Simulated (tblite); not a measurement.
## Geometry relaxation of C$_{3}$H$_{6}$LiS$_{2}$ (charge +1) (part 1 of 2)

C$_{3}$H$_{6}$LiS$_{2}$, charge +1, computed with GFN2-xTB geometry optimisation, gas phase (tblite 0.8.0).

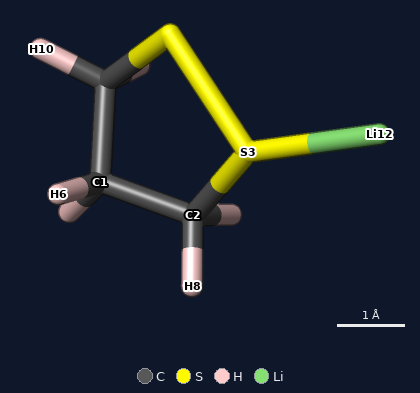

Figure 1. The structure as given in the input (stick view, seen at a tilt; atoms are numbered from 1 in the order of the input). Sticks mark near contacts. Bond lengths as drawn: C–C 1.51 to 1.52 Å, C–H 1.09 to 1.14 Å, C–S 1.80 to 1.85 Å, Li–S 2.44 Å and S–S 2.16 Å.

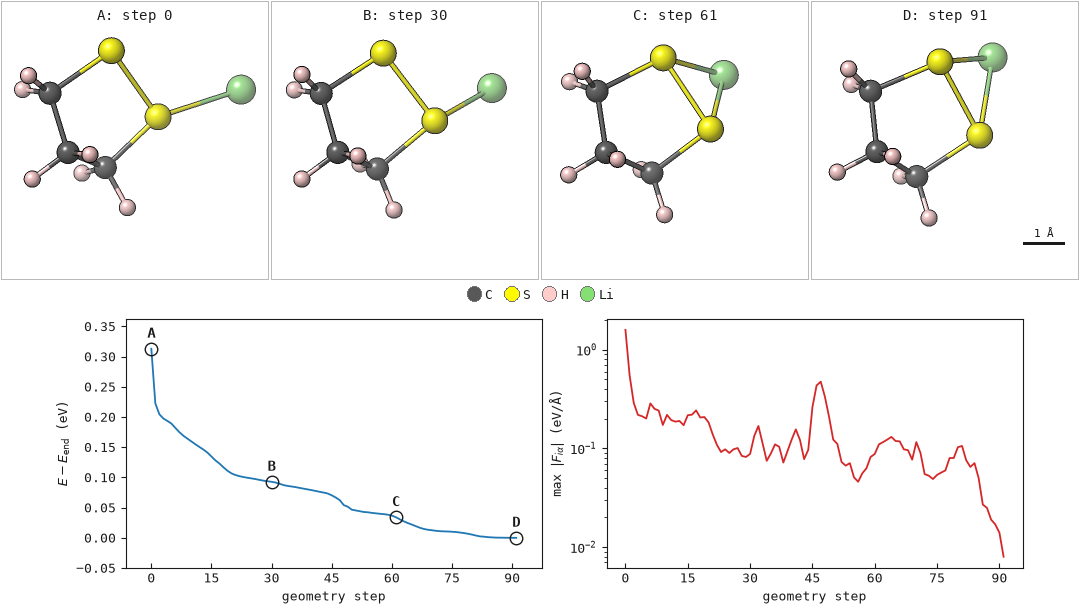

Figure 2. Frames of the relaxation (ball-and-stick view, seen at a tilt) above the curves, on which the letters mark them (steps are counted from 0).

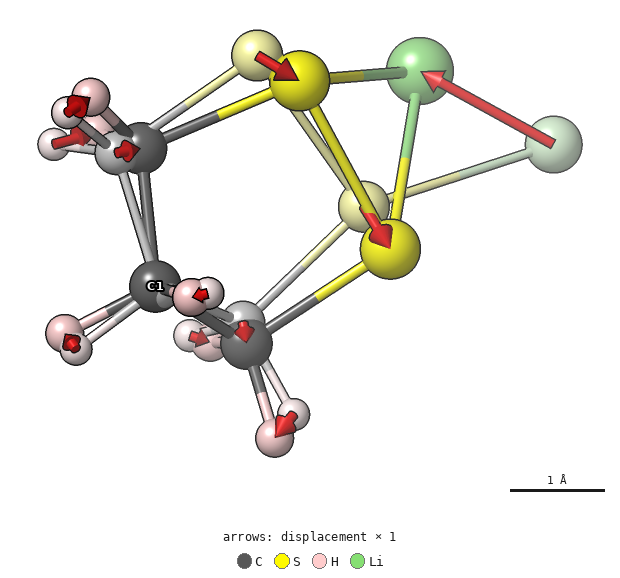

Figure 3. Start (faint) and end (solid) with the displacements as red arrows, at true length (ball-and-stick view, seen at a tilt). The two geometries are laid on each other by the best rigid fit. Li12 moves most after the best rigid fit: 1.63 Å. Largest moves by element: Li 1.63 Å, S 0.66 Å, H 0.53 Å, C 0.31 Å. Among the contacts that change: S4–Li12 3.888 → 2.481 Å, C2–H8 1.135 → 1.089 Å, S3–Li12 2.438 → 2.480 Å, S3–S4 2.156 → 2.114 Å. New bonds form: S4–Li12 (3.89 → 2.48 Å). Among the angles that change: S4–S3–Li12 115.5° → 64.8°, C2–S3–Li12 146.9° → 120.0°, C1–C2–S3 110.5° → 106.8°. Over 91 geometry steps the energy falls by 0.313 eV. The largest force component goes from 1.6 to 0.008 eV/Å. (Atoms are counted from 1 in the order of the input.)

The input that produced these results follows, with the program's output.

### Input file
```
{"job": {"kind": "relax", "xc": "GFN2-xTB", "basis": "xTB"}, "charge": 1, "multiplicity": 1}
C     -0.015800    -0.459100     0.588800
C      1.231000     0.085600    -0.063900
S      1.000200     1.811100    -0.518600
S     -1.143400     1.679300    -0.706400
C     -1.196100    -0.123000    -0.314900
H     -0.198400     0.019100     1.567200
H      0.040900    -1.537300     0.735800
H      2.103500     0.069500     0.662600
H      1.519900    -0.516500    -0.934400
H     -2.177600    -0.318700     0.149700
H     -1.141400    -0.696500    -1.271800
Li     2.010200     3.836400    -1.424000
```

The first line tells a small driver script what to run in tblite; the rest is the geometry in Å.

Launch command:
```bash
OMP_NUM_THREADS=1 python <driver script> task.json out
```

### The program's output
```
step      E/eV     max force
  0    -431.61159    2.076
  1    -431.70203    0.580
  2    -431.71998    0.316
  3    -431.72700    0.246
  4    -431.73100    0.238
  5    -431.73539    0.225
  6    -431.74264    0.295
  7    -431.74970    0.319
  8    -431.75560    0.288
  9    -431.76035    0.210
 10    -431.76502    0.220
 11    -431.76971    0.235
 12    -431.77418    0.278
 13    -431.77851    0.254
 14    -431.78353    0.208
 15    -431.78998    0.236
 16    -431.79646    0.225
 17    -431.80160    0.253
 18    -431.80790    0.227
 19    -431.81359    0.239
 20    -431.81790    0.210
 21    -431.82063    0.145
 22    -431.82251    0.115
 23    -431.82395    0.116
 24    -431.82516    0.112
 25    -431.82621    0.111
 26    -431.82736    0.105
 27    -431.82871    0.114
 28    -431.82997    0.102
 29    -431.83095    0.098
 30    -431.83183    0.108
 31    -431.83302    0.142
 32    -431.83511    0.174
 33    -431.83729    0.115
 34    -431.83868    0.078
 35    -431.83959    0.096
 36    -431.84063    0.119
 37    -431.84190    0.109
 38    -431.84320    0.095
 39    -431.84439    0.099
 40    -431.84563    0.127
 41    -431.84701    0.159
 42    -431.84838    0.125
 43    -431.84967    0.086
 44    -431.85120    0.141
 45    -431.85422    0.275
 46    -431.85784    0.445
 47    -431.86217    0.478
 48    -431.87043    0.336
 49    -431.87304    0.221
 50    -431.87801    0.171
 51    -431.87923    0.137
 52    -431.88051    0.089
 53    -431.88179    0.087
 54    -431.88225    0.086
 55    -431.88328    0.072
 56    -431.88401    0.063
 57    -431.88473    0.075
 58    -431.88537    0.079
 59    -431.88626    0.088
 60    -431.88781    0.095
 61    -431.89045    0.130
 62    -431.89398    0.156
 63    -431.89740    0.147
 64    -431.90017    0.158
 65    -431.90269    0.182
 66    -431.90535    0.172
 67    -431.90796    0.124
 68    -431.90993    0.099
 69    -431.91118    0.087
 70    -431.91203    0.117
 71    -431.91294    0.092
 72    -431.91357    0.060
 73    -431.91387    0.053
 74    -431.91409    0.052
 75    -431.91447    0.056
 76    -431.91501    0.063
 77    -431.91580    0.069
 78    -431.91673    0.086
 79    -431.91782    0.092
 80    -431.91922    0.107
 81    -431.92084    0.117
 82    -431.92221    0.084
 83    -431.92267    0.073
 84    -431.92345    0.077
 85    -431.92382    0.054
 86    -431.92419    0.030
 87    -431.92428    0.028
 88    -431.92438    0.022
 89    -431.92446    0.019
 90    -431.92452    0.015
 91    -431.92455    0.009
```

### Trajectory as extended XYZ (Å, eV, eV/Å), 18 of the 92 frames kept, from step=0 to step=91
```
12
Properties=species:S:1:pos:R:3:forces:R:3 step=0 energy=-431.61159
C    -0.0158   -0.4591    0.5888   -0.7770   0.5580   0.3130
C     1.2310    0.0856   -0.0639    1.5910  -1.0150   0.8660
S     1.0002    1.8111   -0.5186   -0.8780   0.5320  -0.0760
S    -1.1434    1.6793   -0.7064    0.6270  -0.3760   0.1220
C    -1.1961   -0.1230   -0.3149   -0.2340  -0.3420  -0.6490
H    -0.1984    0.0191    1.5672    0.2360  -0.1460  -0.2520
H     0.0409   -1.5373    0.7358    0.1160   0.0330  -0.0480
H     2.1035    0.0695    0.6626   -0.8630   0.0720  -0.7300
H     1.5199   -0.5165   -0.9344   -0.1430   0.2640   0.0000
H    -2.1776   -0.3187    0.1497    0.4800   0.1790  -0.1300
H    -1.1414   -0.6965   -1.2718   -0.0440   0.4820   0.5590
Li    2.0102    3.8364   -1.4240   -0.1110  -0.2400   0.0250
12
Properties=species:S:1:pos:R:3:forces:R:3 step=5 energy=-431.73539
C    -0.0301   -0.4489    0.5911    0.0370   0.0070   0.0340
C     1.2502    0.0520   -0.0403    0.1680   0.1240  -0.0240
S     0.9539    1.8223   -0.5081    0.1460  -0.0140   0.1440
S    -1.1154    1.6603   -0.7054   -0.1740   0.0900  -0.0740
C    -1.1883   -0.1254   -0.3294   -0.0140  -0.0380  -0.0540
H    -0.1849    0.0213    1.5634    0.0200   0.0350   0.0180
H     0.0430   -1.5253    0.7336   -0.0180  -0.1060   0.0350
H     2.0914    0.0709    0.6534   -0.0670  -0.0200  -0.0530
H     1.5134   -0.4994   -0.9429   -0.0360   0.0590  -0.0090
H    -2.1525   -0.3019    0.1429   -0.0010   0.0470   0.0050
H    -1.1414   -0.6785   -1.2674    0.0400   0.0170  -0.0310
Li    1.9936    3.8026   -1.4210   -0.1010  -0.2010   0.0090
12
Properties=species:S:1:pos:R:3:forces:R:3 step=11 energy=-431.76971
C    -0.0200   -0.4471    0.5872   -0.0040   0.0020   0.0110
C     1.2624    0.0658   -0.0418   -0.1940   0.0400  -0.0260
S     0.9473    1.8484   -0.4076   -0.1200  -0.1100   0.1700
S    -1.1210    1.6721   -0.7384    0.1880  -0.0320   0.0200
C    -1.1759   -0.1159   -0.3428    0.0520   0.0320   0.0930
H    -0.1643    0.0353    1.5572   -0.0480  -0.0140  -0.0200
H     0.0382   -1.5290    0.7459    0.0070   0.1300  -0.0660
H     2.1005    0.0580    0.6467    0.1000  -0.0430   0.0200
H     1.5011   -0.4528   -0.9678    0.0420   0.0400  -0.0450
H    -2.1389   -0.2765    0.1354   -0.0340  -0.0670  -0.0460
H    -1.1172   -0.6629   -1.2830   -0.0270  -0.0380   0.0090
Li    1.9206    3.6545   -1.4211    0.0390   0.0590  -0.1190
12
Properties=species:S:1:pos:R:3:forces:R:3 step=16 energy=-431.79646
C    -0.0192   -0.4364    0.5855   -0.0160  -0.0730   0.0190
C     1.2586    0.0833   -0.0408    0.1690  -0.0410   0.1130
S     0.9252    1.8717   -0.2019    0.0780   0.2100   0.0190
S    -1.0685    1.6770   -0.7751   -0.0870  -0.0240  -0.0170
C    -1.1699   -0.1058   -0.3408   -0.0310  -0.0550  -0.1260
H    -0.1708    0.0454    1.5529    0.0110  -0.0190   0.0580
H     0.0385   -1.5090    0.7345    0.0020  -0.2200   0.0310
H     2.1244    0.0182    0.6197   -0.0750  -0.0680   0.0230
H     1.4967   -0.3743   -1.0037   -0.1390   0.1140   0.0270
H    -2.1453   -0.2848    0.1078    0.0520   0.0970   0.0440
H    -1.1001   -0.6614   -1.2754   -0.0160  -0.0200  -0.0510
Li    1.8632    3.5261   -1.4925    0.0520   0.0980  -0.1400
12
Properties=species:S:1:pos:R:3:forces:R:3 step=21 energy=-431.82063
C    -0.0214   -0.4551    0.5904    0.0220   0.0100  -0.0440
C     1.2587    0.0920   -0.0155   -0.0270   0.0650  -0.0060
S     0.9281    1.9039   -0.1306   -0.0310  -0.1050  -0.0560
S    -1.0512    1.6683   -0.7818    0.0870   0.0180   0.0130
C    -1.1638   -0.1173   -0.3512    0.0190   0.0190   0.0320
H    -0.1810    0.0272    1.5602   -0.0310  -0.1390  -0.0250
H     0.0404   -1.5367    0.7289    0.0170   0.0690   0.0010
H     2.1282   -0.0191    0.6294   -0.0360   0.0070   0.0240
H     1.4620   -0.3157   -1.0073   -0.0140   0.0680   0.0430
H    -2.1385   -0.2701    0.1068    0.0070   0.0240   0.0090
H    -1.1070   -0.6757   -1.2865    0.0170   0.0110   0.0280
Li    1.8782    3.5482   -1.5726   -0.0290  -0.0470  -0.0180
12
Properties=species:S:1:pos:R:3:forces:R:3 step=27 energy=-431.82871
C    -0.0178   -0.4584    0.5859   -0.0290  -0.0320   0.0190
C     1.2591    0.1129   -0.0028   -0.1010  -0.0330   0.0330
S     0.9243    1.9140   -0.0594    0.0060   0.0940  -0.0060
S    -1.0150    1.6767   -0.8010   -0.0030  -0.0070   0.0070
C    -1.1548   -0.1068   -0.3555    0.0220   0.0030   0.0500
H    -0.1933   -0.0132    1.5693    0.0110  -0.0130  -0.0170
H     0.0522   -1.5399    0.7150    0.0130   0.0150  -0.0950
H     2.1237   -0.0340    0.6350    0.0950   0.0180   0.0600
H     1.4484   -0.2452   -1.0135    0.0480  -0.0600  -0.0020
H    -2.1306   -0.2459    0.1031   -0.0160   0.0200  -0.0090
H    -1.0963   -0.6695   -1.2866   -0.0290   0.0070  -0.0130
Li    1.8329    3.4592   -1.6193   -0.0170  -0.0100  -0.0270
12
Properties=species:S:1:pos:R:3:forces:R:3 step=32 energy=-431.83511
C    -0.0200   -0.4659    0.5864    0.0410   0.0280  -0.0390
C     1.2572    0.1212    0.0184    0.1690   0.0380  -0.0150
S     0.9309    1.9308   -0.0470   -0.0330  -0.0950   0.0460
S    -0.9996    1.6825   -0.8040   -0.0250   0.0410   0.0030
C    -1.1537   -0.0981   -0.3484   -0.0560   0.0350  -0.0890
H    -0.2052   -0.0591    1.5824    0.0310  -0.0120   0.0200
H     0.0680   -1.5488    0.6587   -0.0260  -0.0640   0.0190
H     2.1292   -0.0223    0.6582   -0.1050   0.0310  -0.0140
H     1.4618   -0.2347   -0.9936    0.0100  -0.0190   0.0710
H    -2.1354   -0.2207    0.1028    0.0120   0.0010   0.0360
H    -1.1075   -0.6595   -1.2819   -0.0080   0.0100   0.0000
Li    1.8073    3.4246   -1.6619   -0.0090   0.0050  -0.0380
```

Timing: the GFN2-xTB geometry optimisation behind this (12 atoms in its input) took 0.54 s of wall time on one thread of AMD EPYC 7B13. The host was shared with other jobs, which can slow a run.
